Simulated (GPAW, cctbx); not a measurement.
# NaScBr3: deformation density and structure factors from DFT

Aim: compute the bonding part of the density of NaScBr3, find which reflections carry it, and see how it biases an ordinary refinement.

The start was made by putting kin elements into a known structure type; the compound need not exist, or be stable, in this form. All numbers below are calculated.

## Step 1: Relax the structure

The density hangs on the geometry, so cell and atoms are relaxed first, with the symmetry held. The cutoff is set higher than for the density because stress converges slowly with plane waves.

Settings: GPAW 26.7.0, PBE, 570 eV, 3×3×3 k-points, Fermi–Dirac width 0.05 eV, BFGS to 0.03 eV/Å.

```text
cell
1.0
     5.331000000    0.000000000    0.000000000
     0.000000000    5.331000000    0.000000000
     0.000000000    0.000000000    5.331000000
Br Sc Na
3 1 1
Direct
0.500000000 0.500000000 0.000000000
0.500000000 0.000000000 0.500000000
0.000000000 0.500000000 0.500000000
0.500000000 0.500000000 0.500000000
0.000000000 0.000000000 0.000000000
```

```console
$ OMP_NUM_THREADS=1 mpirun -n 4 gpaw python run.py > gpaw.log
```

```text
BFGS:    0      -17.672223        0.149657
BFGS:    1      -17.673179        0.142130
BFGS:    2      -17.682458        0.005625
cell  5.3765 5.3765 5.3765  90.00 90.00 90.00
volume 155.418 A^3, largest force 0.000 eV/A, largest stress 0.03 GPa
```

After 2 steps the volume has changed by +2.6 % and the energy by -0.010 eV; the largest stress left is 0.03 GPa. It took 43 s on 4 cores of Arm Neoverse N1 (shared host), peak memory 0.91 GiB.

Relaxed structure: Pm-3m (no. 221), a = 5.3765 Å, b = 5.3765 Å, c = 5.3765 Å, α = 90.00°, β = 90.00°, γ = 90.00°.

```csv
atom,mult.,x,y,z
Br1,3,1/2,1/2,0
Sc1,1,1/2,1/2,1/2
Na1,1,0,0,0
```

## Step 2: Density and charge transfer

X-rays see the whole electron density, so the PAW density is rebuilt with its core regions. Subtracting spherical free atoms from the same code cancels the cores and leaves the deformation density Δρ, the part due to bonding.

Settings: PBE, 450 eV, 4×4×4 k-points, Fermi–Dirac width 0.05 eV; primitive cell of 5 atoms.

```console
$ OMP_NUM_THREADS=1 mpirun -n 4 gpaw python run.py > gpaw.log
```

```text
|iter:   1|       0s |  -17.798733 | +0.18 |       |
|iter:   2|       2s |  -17.788315 | -1.15 | -1.37 |
|iter:   3|       3s |  -17.594447 | -1.83 | -1.41 |
...
|iter:   9|       9s |  -17.562118c| -5.77 | -3.84 |
|iter:  10|      11s |  -17.562118c| -7.12 | -4.69c|
|iter:  11|      11s |  -17.562118c| -8.06c| -5.18c|
```

```text
grid (54, 54, 54)  electrons 137.000  moved by bonding 0.761 e
deformation density beyond 0.5 A of the nuclei: max 0.105, min -0.081 e/A^3
atom        x       y       z   Voronoi charge  moment
Br1    0.5000  0.5000  0.0000     -0.167       0.00
Br2    0.5000  0.0000  0.5000     -0.167       0.00
Br3    0.0000  0.5000  0.5000     -0.167       0.00
Sc4    0.5000  0.5000  0.5000      0.103       0.00
Na5    0.0000  0.0000  0.0000      0.397       0.00
mean inner potential of superposed free atoms 10.719 V
total magnetic moment 0.000 muB
```

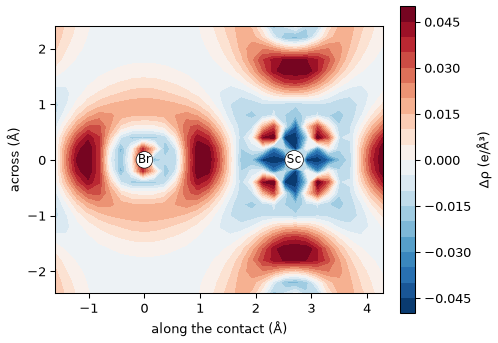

Deformation density in a plane through the shortest contact of the Br atom at the origin; red gains electrons, blue loses them.

Br gains most (-0.17 e) and Na loses most (+0.40 e), as electronegativity suggests. Such charges fall far short of formal ones, since overlapping free atoms already put density on their neighbours. Along the shortest contact from the Br atom at the map's origin, Br–Sc at 2.69 Å, Δρ is +0.03 e/Å³ at the midpoint and highest, +0.06, 0.99 Å from Br (points within 0.5 Å of a nucleus left out): little piles up between the atoms. Point values carry grid noise of about 0.01 e/Å³. The run needed 11 iterations, 19 s.

## Step 3: Structure factors

The Fourier components of Δρ, added to those of the free atoms, give the static X-ray structure factors; the Mott–Bethe relation turns them into the Fourier components V of the potential that fast electrons feel.

```text
static structure factors of the conventional cell: F in electrons, V (Mott-Bethe) in volts
   h  k  l      d  |F| table  |F| free   |F| DFT   change   |V| free  |V| DFT  change %
   0  1  0  5.3765    41.500    41.529    41.880    0.351     2.959    2.660    -10.1
   0  1  1  3.8018     4.459     4.451     4.635    0.183     0.619    0.697     12.6
   1  1  1  3.1041    81.245    81.297    81.504    0.207     3.894    3.835     -1.5
   0  2  0  2.6882   109.216   109.219   109.394    0.176     5.921    5.884     -0.6
   0  2  1  2.4044    34.067    34.090    34.112    0.022     1.860    1.856     -0.2
   1  2  1  2.1949     4.257     4.337     4.303   -0.034     0.190    0.185     -2.5
   0  2  2  1.9009    96.307    96.255    96.169   -0.086     4.342    4.351      0.2
   1  2  2  1.7922    30.353    30.378    30.280   -0.098     1.385    1.394      0.7
   0  3  0  1.7922    30.353    30.378    30.439    0.062     1.385    1.379     -0.4
   0  3  1  1.7002     4.521     4.549     4.423   -0.126     0.132    0.121     -8.2
   1  3  1  1.6211    65.298    65.210    65.092   -0.118     2.309    2.318      0.4
   2  2  2  1.5521    87.875    87.783    87.682   -0.101     3.497    3.504      0.2
   0  3  2  1.4912    27.949    27.964    27.953   -0.011     1.117    1.118      0.1
   1  3  2  1.4369     4.879     4.869     4.846   -0.024     0.114    0.112     -1.3
```

The largest X-ray change is +0.35 e on 010, 0.8 % of |F|. For electrons V goes as (Z − F)/g², so a change of F counts against Z − F, which is small at low angle and wherever the atoms' terms cancel: |V| of 011 moves by +12.6 % (0.62 to 0.70 V) against +4.1 % in |F|. The last three rows change by 0.10 e or less, against 0.35 e at the top: the effect is concentrated at low angle. The tabulated Hartree–Fock atoms differ from the free DFT atoms by up to 0.09 e, so the choice of reference atom matters too.

## Step 4: The functional ladder

The same geometry is run with other functionals, to see whether the bonding signal is larger than the spread between approximations. Free atoms are LDA for LDA and PBE otherwise; meta-GGAs and hybrids keep PBE cores. Any other changed setting is in the row's label.

```csv
run,ΔF 010 (e),ΔF 111 (e),ΔF 011 (e),q(Br) (e),moved (e),time
PBE,+0.351,+0.207,+0.183,-0.167,0.761,19 s
LDA,+0.318,+0.165,+0.176,-0.156,0.682,34 s
SCAN,+0.355,+0.284,+0.231,-0.196,0.881,3.2 min
```

At the base's settings ΔF(010) spans +0.318 to +0.355 e, a spread of 11 % of the PBE value; over the three listed reflections the spread is at most 57 %, so the sign holds and the size hangs on the functional. Times are from shared hosts.

## Step 5: What a spherical-atom refinement makes of it

Routine crystallography fits spherical atoms. To see the bias, intensities are simulated from tabulated atoms plus the DFT change ΔF, so that bonding alone can misfit (10130 reflections of the full sphere, merged to the counts below, to 0.4 Å, 1.5 % proportional noise plus counting noise, assumed isotropic U as listed, Δρ smeared by the mean U) and refined with cctbx over different ranges.

```csv
range,data,R1,GooF,U Br1 (true 0.0039),U Sc1 (true 0.0046),U Na1 (true 0.0056),largest shift (Å),"Δρ max, min (e/Å³)"
all data,307,0.0030,1.07,0.0039,0.0046,0.0056,0.0000,"0.22, -0.21"
"low resolution, d > 0.84",45,0.0026,1.40,0.0039,0.0047,0.0056,0.0000,"0.04, -0.07"
"high order, d < 0.75",245,0.0035,1.00,0.0039,0.0046,0.0056,0.0000,"0.18, -0.20"
"occupancies free, d > 0.7",72,0.0024,1.25,0.0039,0.0048,0.0055,0.0000,"0.07, -0.11"
```

With all data GooF is 1.07, diluted by the many high-angle data; the misfit shows at low resolution; the top residual peak lies 0.00 Å from Sc and 2.69 Å from Br, on the atom. No U is off by more than 3 s.u. at low resolution. Symmetry fixes every coordinate, so the shifts are zero by construction. With Br1 held at 1 and the scale free, the other occupancies refine to Sc1 1.003(0.002) and Na1 0.998(0.004), within three s.u. of full.

## Step 6: Answer

Bonding moves 0.76 e in the primitive cell of NaScBr3 and changes the structure factors of the conventional cell in the table above by at most 0.35 e (010, 0.8 %), and among reflections above 2 % of the strongest by up to 4.1 % (011). The shortest bond, Br–Sc, has Δρ = +0.03 e/Å³ at its midpoint. At the base's settings ΔF(010) spans +0.318 to +0.355 e, a spread of 11 % of the PBE value; over the three listed reflections the spread is at most 57 %, so the sign holds and the size hangs on the functional. With all data GooF is 1.07, diluted by the many high-angle data. Limits: static density, frozen cores, no spin–orbit coupling.

[Outputs are excerpts: Python notices, other lines and further rows are left out; steps that failed or that the build refused (PBEsol, TPSS) are not shown.]

[Logs are printed without paths, hosts, clocks, repeated set-up lines and the standing remarks that a program may print on its own settings, such as how far it seeks lower states.]
